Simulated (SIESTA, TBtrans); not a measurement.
# Green-function transport: 9 atomic layers of AlAs(001), As-terminated, between Pd(100) leads (relaxed at zero bias, lead layers held), part 3 of 3

A study of how the conductance of 9 atomic layers of AlAs(001), As-terminated, between Pd(100) leads (relaxed at zero bias, lead layers held) changes with the level of theory. The current runs along the third cell vector; the first and last atoms are layers of the leads.

SIESTA 5.4.2 and TBtrans 5.4.2; PBE, numerical atomic orbitals (DZP), PseudoDojo norm-conserving files converted to PSML; other levels are named step by step (the session's first sound run).

So far, conductance (G₀): step 5 (transmission at zero bias, case PBE, DZP, periodic) 0.0354. Also open channels of the lead: step 5 3.16.

In doubt: a PseudoDojo file used here is known to give poor structures and forces (step 7), which bears on pressures, cells, forces and phonons.

**7. Transmission at zero bias, case basis SZP**

This step: PBE, numerical atomic orbitals (SZP), PseudoDojo norm-conserving files converted to PSML; Hamiltonian of the periodic cell between leads' self-energies (TBtrans 5.4.2).

Input file TBT.fdf:

```
TS.Voltage 0 eV
TBT.HS DEV.TSHS
%block TBT.k
  14 0 0 0.0
  0 14 0 0.0
  0 0 1 0.0
%endblock TBT.k
%block TBT.Contour.line
  from -1.02 eV to 1.02 eV
  delta 0.04 eV
  method mid-rule
%endblock TBT.Contour.line
TBT.T.Bulk true
TBT.DOS.Gf true
TBT.T.Eig 0
TBT.Elecs.Eta 0.0001 eV
%include DEV.fdf
```

Launch:

```console
$ OMP_NUM_THREADS=1 mpirun -n 4 tbtrans TBT.fdf > szp.tbt0.out
```

Log:

```text
[set-up: chosen lines alone; mixer, timer, moment and ruler lines and repeats of a warning are left out throughout]
                           *  WELCOME TO TBtrans  *
reinit: Reading from file TBT.fdf
reinit: System Label: DEV
tbt: Number of transport k-points = 100
tbt: Electronic temperature (reference)             =  300.0000 K
tbt: No applied bias
tbt:           >> Electrodes <<
tbt: >> Left
tbt:   Chemical shift                               =    0.000000 eV
tbt:   Electronic temperature                       =  300.000000 K
[...]
tbt:   Electronic temperature                       =  300.000000 K
tbt:   Electrode self-energy imaginary Eta          =  0.1000E-03 eV
ts:              >> TBtrans contour <<
 Left principal cell is perfect!
 Right principal cell is perfect!
Region (19): [A]-device
  [ 9 -- 27 ]
  [ 1 -- 8 ]
  [ 9 -- 14 ]
  [ 28 -- 35 ]
  [ 21 -- 27 ]
Region (3): [TRI] device region
tbt: [memory] sum of electrode and sparse: 9.432 MB
tbt: Estimated file size of DEV.TBT.nc: 8.705 MB
[...]
Currents (ensure entire Fermi function window):
Left -> Right, V [V] / I [A]:  0.00000     V /  0.00000     A
Left -> Right, V [V] / P [W]:  0.00000     V /  0.00000     W
```

Wall time 4.8 min (4 MPI ranks of Intel Xeon Platinum 8259CL at 2.50GHz (Skylake/Cascade Lake), shared host); peak memory 0.22 GiB.

Numbers from this step:

| Property | Result |
| --- | --- |
| transmission at the Fermi level | 0.03515 |
| open channels of the lead | 3.078 |
| conductance | 0.03633 G₀ |
| conductance per area | 1.81e13 S/m² |

One spin. Table of transmission by energy, zero at the Fermi level:

| energy (eV) | transmission |
| --- | --- |
| -1.000 | 0.0309 |
| -0.920 | 0.0275 |
| -0.800 | 0.0257 |
| -0.720 | 0.0244 |
| -0.600 | 0.0244 |
| -0.520 | 0.0263 |
| -0.400 | 0.0246 |
| -0.320 | 0.0330 |
| -0.200 | 0.0394 |
| -0.120 | 0.0452 |
| -0.080 | 0.0467 |
| 0.000 | 0.0351 |
| 0.040 | 0.0389 |
| 0.120 | 0.0318 |
| 0.160 | 0.0444 |
| 0.200 | 0.0222 |
| 0.320 | 0.0187 |
| 0.400 | 0.0157 |
| 0.480 | 0.0226 |
| 0.600 | 0.0132 |
| 0.720 | 0.0305 |
| 0.800 | 0.0214 |
| 0.880 | 0.0362 |
| 1.000 | 0.0318 |

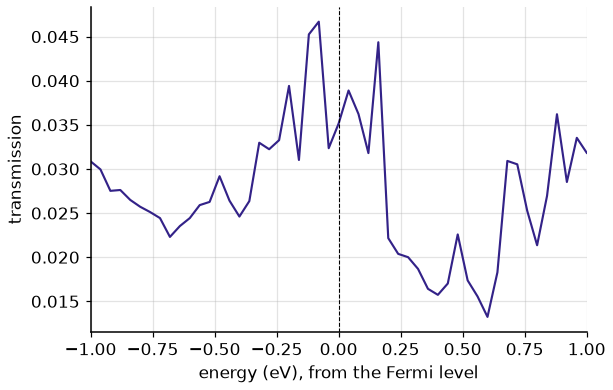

Transmission, plotted against energy.

The conductance is 0.0363 G0, 2.7 % over that of the case PBE, DZP, periodic. Per area that is a resistance of 0.0551 Ω µm².

**8. The ladder of levels**

This step: transmission of one junction over levels of basis, functional and code, with cost (SIESTA post-processed).

The levels are set side by side. They share one geometry, unless a row names other leads, so they differ by the settings that each row names.

Times from shared hosts. Ladder, by row:

| level | program | T at E_F, sum over listed spins | conductance (G0) | r.m.s. of T(E) from the first row | core-minutes, all zero-bias steps |
| --- | --- | --- | --- | --- | --- |
| PBE, DZP, periodic | TBtrans | 0.03559 | 0.03538 | 0 | 152 |
| basis SZP | TBtrans | 0.03515 | 0.03633 | 0.005061 | 61.47 |

1e-10 stands for smaller values and for energies where a level's lead has no channel. Transmission against energy, zero at the Fermi level:

| energy (eV) | PBE, DZP, periodic | basis SZP |
| --- | --- | --- |
| -1.000 | 0.0302 | 0.0309 |
| -0.920 | 0.0262 | 0.0275 |
| -0.800 | 0.0210 | 0.0257 |
| -0.720 | 0.0235 | 0.0244 |
| -0.600 | 0.0239 | 0.0244 |
| -0.520 | 0.0227 | 0.0263 |
| -0.400 | 0.0222 | 0.0246 |
| -0.320 | 0.0310 | 0.0330 |
| -0.200 | 0.0338 | 0.0394 |
| -0.120 | 0.0499 | 0.0452 |
| -0.080 | 0.0399 | 0.0467 |
| 0.000 | 0.0356 | 0.0351 |
| 0.080 | 0.0379 | 0.0362 |
| 0.120 | 0.0348 | 0.0318 |
| 0.160 | 0.0389 | 0.0444 |
| 0.200 | 0.0441 | 0.0222 |
| 0.320 | 0.0201 | 0.0187 |
| 0.400 | 0.0182 | 0.0157 |
| 0.480 | 0.0210 | 0.0226 |
| 0.600 | 0.0170 | 0.0132 |
| 0.720 | 0.0361 | 0.0305 |
| 0.800 | 0.0289 | 0.0214 |
| 0.880 | 0.0347 | 0.0362 |
| 1.000 | 0.0383 | 0.0318 |

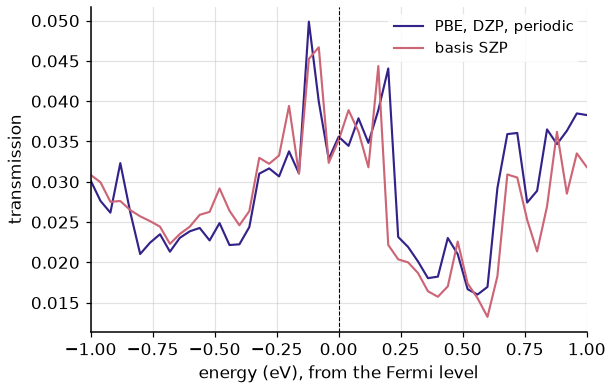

Transmission, plotted against energy.

**9. Outcome**

```json
{
  "conductance, PBE, DZP, periodic": "0.0354 G₀",
  "conductance, basis SZP": "0.0363 G₀",
  "largest force component left on a free atom in the relaxation shown, at its settings": "0.0826 eV/Å"
}
```

The conductance is 0.0354 G0 by PBE, DZP, periodic and spans 0.0354 (PBE, DZP, periodic) to 0.0363 G0 (basis SZP) over the 2 levels of the ladder counted here; side tests aren't counted. So the choice hardly matters here. In the case PBE, DZP, periodic the junction passes 1.1 % of what the lead's channels allow. Among rungs that give a conductance the cost spans 61 to 152 core-minutes on shared hosts, where costs within about 30 % count as alike and the number of cycles enters too; among the ladder's rungs the cheapest within 10 % of the conductance by PBE, DZP, periodic is basis SZP, a match at the Fermi level that need not hold over the whole curve. In the case basis SZP T(E) doesn't run one way near the Fermi level; it lies from 0.032 to 0.047 within 0.08 eV. The transverse mesh and the energy step were not refined, so the conductance is not shown to be converged. The barrier is strained to the lead's lattice, with one termination and registry; semilocal functionals give it too small a gap. Of the session's 8 records, 1 is not shown: repeated electrode runs and relaxations, cycles of the same form as earlier ones, some side tests of settings, or summaries that rest on unsound runs.

[Logs are printed without paths, hosts, clocks, repeated set-up lines and the standing remarks that a program may print on its own settings, such as how far it seeks lower states.]

[Hosts, paths, dates, database ids (printed as entryN), source tags and the programs' standing remarks are cut or masked in the printed files.]

[The hand estimate by Mott's formula is printed only where it lies within 25 % of the full integral.]
